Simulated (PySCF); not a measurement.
## Two runs on C₃H₈F₃PSi₂

System: C₃H₈F₃PSi₂.
Method of run A: GIAO PBE0/pcSseg-1 NMR shielding, non-relativistic, IEF-PCM benzene (PySCF 2.14.0).

The geometry comes from this level: PBE0-D3(BJ)/def2-SVP. Text and figures count atoms from 1; the logs count them from 0 in places.

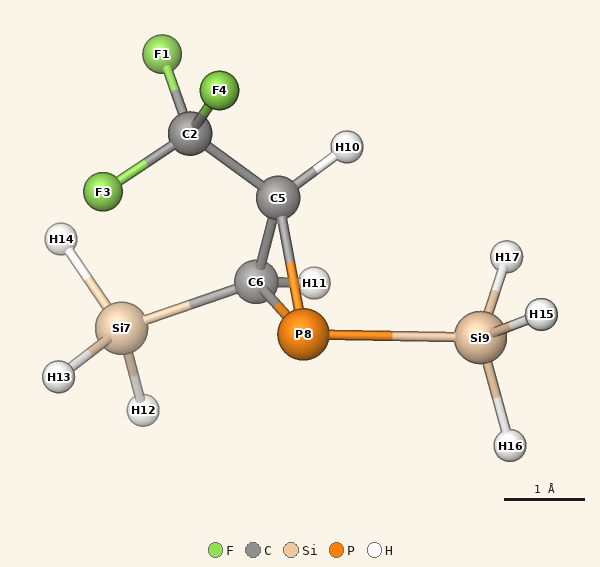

Fig. 1: The structure as given in the input (ball-and-stick view, seen at a tilt; atoms are numbered from 1 in the order of the input).

## Input, run A
```
{"job": {"kind": "nmr", "xc": "PBE0", "basis": "pcSseg-1", "solvent": "benzene", "pop": false}, "charge": 0, "multiplicity": 1}
F     -2.500818     1.166146    -1.006824
C     -1.623743     1.354767    -0.013213
F     -2.164457     0.830872     1.093829
F     -1.508362     2.668827     0.171026
C     -0.300315     0.731897    -0.347190
C     -0.058107    -0.730710    -0.152083
Si    -1.243224    -1.976111     0.633854
P      0.908139     0.374370     1.023583
Si     2.799943     0.617534    -0.209332
H      0.091994     1.169672    -1.271945
H      0.513565    -1.190527    -0.968846
H     -0.549603    -3.296773     0.552433
H     -1.524701    -1.657768     2.060254
H     -2.520923    -2.051922    -0.136623
H      3.391324     1.970616     0.015490
H      3.788784    -0.418198     0.216292
H      2.480752     0.439091    -1.661574
```

The first line tells a small driver script what to run in PySCF; the rest is the geometry in Å.

Launched with:
```bash
OMP_NUM_THREADS=1 python <driver script> task.json out
```

Hardware: 1 CPU thread, shared host.

## Output (run A)
```
coarse grid: 16352 points
cycle   1  E = -1337.9274977503  dE =  1.060e+00  |g| = 8.554e-01  |ddm| = 3.822e+00
cycle   2  E = -1337.8191457460  dE =  1.084e-01  |g| = 1.229e+00  |ddm| = 1.027e+00
cycle   3  E = -1338.0505837115  dE = -2.314e-01  |g| = 5.662e-02  |ddm| = 6.182e-01
cycle   4  E = -1338.0509060349  dE = -3.223e-04  |g| = 3.799e-02  |ddm| = 8.159e-02
cycle   5  E = -1338.0512315685  dE = -3.255e-04  |g| = 8.663e-03  |ddm| = 4.227e-02
cycle   6  E = -1338.0512490988  dE = -1.753e-05  |g| = 2.641e-03  |ddm| = 1.291e-02
cycle   7  E = -1338.0512507862  dE = -1.687e-06  |g| = 7.882e-04  |ddm| = 3.474e-03
final grid: 147192 points
cycle   8  E = -1338.1229107222  dE = -4.652e-05  |g| = 6.546e-03  |ddm| = 3.309e-02
cycle   9  E = -1338.1228965819  dE =  1.414e-05  |g| = 1.021e-02  |ddm| = 1.507e-02
cycle  10  E = -1338.1229205958  dE = -2.401e-05  |g| = 6.368e-04  |ddm| = 9.871e-03
cycle  11  E = -1338.1229206790  dE = -8.327e-08  |g| = 2.683e-04  |ddm| = 1.049e-03
cycle  12  E = -1338.1229206949  dE = -1.589e-08  |g| = 9.345e-05  |ddm| = 2.832e-04
cycle  13  E = -1338.1229206964  dE = -1.517e-09  |g| = 1.948e-05  |ddm| = 7.968e-05
cycle  14  E = -1338.1229206965  dE = -7.867e-11  |g| = 4.127e-06  |ddm| = 2.678e-05
converged SCF energy = -1338.1229206965

GIAO shielding tensors (ppm)
atom      isotropic    diamagn.    paramagn.     s11        s22        s33       span
  0 F      248.809     473.159    -224.350    160.401    249.529    336.496    176.095
  1 C       51.983     243.781    -191.798     43.550     50.565     61.834     18.284
  2 F      266.910     476.156    -209.246    186.590    275.389    338.751    152.160
  3 F      251.233     471.438    -220.205    167.218    248.449    338.033    170.814
  4 C      152.203     258.904    -106.701    118.579    146.305    191.724     73.145
  5 C      179.093     260.857     -81.763    146.620    186.287    204.373     57.753
  6 Si     409.559     879.106    -469.548    368.508    401.204    458.964     90.456
  7 P      615.753     967.597    -351.844    370.209    544.542    932.509    562.300
  8 Si     395.153     879.984    -484.831    325.638    398.086    461.735    136.097
  9 H       28.991      33.179      -4.187     22.097     28.420     36.458     14.361
 10 H       30.383      33.839      -3.455     23.111     27.649     40.390     17.279
 11 H       26.986      28.185      -1.199     23.403     24.617     32.939      9.536
 12 H       27.380      28.355      -0.975     23.665     25.994     32.482      8.817
 13 H       26.895      28.124      -1.230     22.663     25.246     32.775     10.112
 14 H       27.017      28.409      -1.392     23.362     24.337     33.353      9.991
 15 H       27.160      28.621      -1.460     23.468     24.682     33.332      9.864
 16 H       28.087      29.686      -1.599     24.032     26.855     33.374      9.343
```

For run B the input was changed thus:
```diff
-"solvent": "benzene"
-"pop": false
+"solvent": "acetone"
+"pop": true
```

How does run B compare with run A?

The total energy of run B is 1.6 kcal/mol lower: the change of the electrostatic solvation energy at this fixed geometry, without cavity or dispersion terms. The HOMO goes from −7.58 to −7.51 eV. The LUMO goes from −0.56 to −0.46 eV. The dipole moment goes from 2.95 to 3.46 D. Of all shieldings, the largest change is that of F1, by +1.5 ppm. The number of SCF iterations is the same.

## Output (run B)
```
coarse grid: 16352 points
cycle   1  E = -1337.9313114544  dE =  1.057e+00  |g| = 8.515e-01  |ddm| = 3.821e+00
cycle   2  E = -1337.8271378654  dE =  1.042e-01  |g| = 1.215e+00  |ddm| = 1.013e+00
cycle   3  E = -1338.0533325823  dE = -2.262e-01  |g| = 5.258e-02  |ddm| = 6.011e-01
cycle   4  E = -1338.0535966881  dE = -2.641e-04  |g| = 3.507e-02  |ddm| = 6.841e-02
cycle   5  E = -1338.0538666306  dE = -2.699e-04  |g| = 8.236e-03  |ddm| = 3.716e-02
cycle   6  E = -1338.0538824722  dE = -1.584e-05  |g| = 2.285e-03  |ddm| = 1.089e-02
cycle   7  E = -1338.0538836856  dE = -1.213e-06  |g| = 7.111e-04  |ddm| = 2.760e-03
final grid: 147192 points
cycle   8  E = -1338.1255226411  dE = -4.623e-05  |g| = 6.637e-03  |ddm| = 3.290e-02
cycle   9  E = -1338.1255092365  dE =  1.340e-05  |g| = 1.017e-02  |ddm| = 1.523e-02
cycle  10  E = -1338.1255329718  dE = -2.374e-05  |g| = 5.734e-04  |ddm| = 9.305e-03
cycle  11  E = -1338.1255330311  dE = -5.933e-08  |g| = 2.399e-04  |ddm| = 8.820e-04
cycle  12  E = -1338.1255330442  dE = -1.309e-08  |g| = 7.822e-05  |ddm| = 2.777e-04
cycle  13  E = -1338.1255330453  dE = -1.100e-09  |g| = 2.167e-05  |ddm| = 7.303e-05
cycle  14  E = -1338.1255330454  dE = -9.777e-11  |g| = 3.388e-06  |ddm| = 2.543e-05
converged SCF energy = -1338.1255330454

GIAO shielding tensors (ppm)
atom      isotropic    diamagn.    paramagn.     s11        s22        s33       span
  0 F      250.263     473.329    -223.065    161.507    251.696    337.587    176.080
  1 C       51.587     244.269    -192.682     42.445     49.604     62.713     20.268
  2 F      268.308     476.393    -208.085    187.715    277.122    340.089    152.374
  3 F      252.508     471.616    -219.108    168.248    250.273    339.002    170.754
  4 C      152.316     259.000    -106.684    118.804    146.672    191.472     72.668
  5 C      179.044     260.957     -81.913    146.141    186.766    204.223     58.082
  6 Si     408.901     879.154    -470.253    367.253    400.360    459.090     91.837
  7 P      614.692     967.856    -353.164    369.322    542.065    932.688    563.366
  8 Si     395.395     879.830    -484.436    327.357    397.875    460.952    133.595
  9 H       28.722      32.920      -4.197     21.763     28.060     36.344     14.581
 10 H       30.116      33.574      -3.458     22.786     27.296     40.266     17.480
 11 H       26.957      28.209      -1.251     23.380     24.573     32.919      9.538
 12 H       27.477      28.526      -1.049     23.794     26.088     32.550      8.756
 13 H       26.936      28.236      -1.300     22.725     25.270     32.813     10.088
 14 H       27.035      28.345      -1.310     23.361     24.372     33.372     10.011
 15 H       27.163      28.544      -1.381     23.446     24.698     33.346      9.899
 16 H       27.952      29.481      -1.529     23.817     26.770     33.269      9.452
```

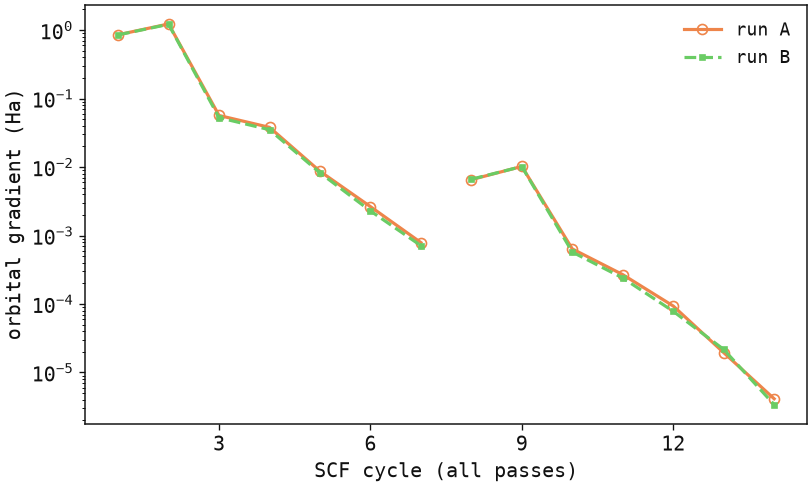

Fig. 2: Convergence of the two runs: orbital gradient against the SCF cycle. A break in a curve parts two SCF passes (coarse and final grid). Run A takes 14 cycles in all, and run B takes 14.

## The two runs side by side

```tsv
quantity	run A	run B
outcome	converged	converged
total energy (hartree)	−1338.122921	−1338.125533
HOMO (eV)	−7.58	−7.51
LUMO (eV)	−0.56	−0.46
dipole moment (D)	2.95	3.46
shielding of F1 (ppm)	248.8	250.3
shielding of C2 (ppm)	52.0	51.6
shielding of F3 (ppm)	266.9	268.3
shielding of F4 (ppm)	251.2	252.5
shielding of Si7 (ppm)	409.6	408.9
shielding of P8 (ppm)	615.8	614.7
shielding of H10 (ppm)	29.0	28.7
SCF iterations	14	14
basis functions	214	214
wall time (shared host)	38 s	41 s
```

Hardware used for the timed runs behind this: one thread of Arm Neoverse V2. The machines were shared with other jobs.
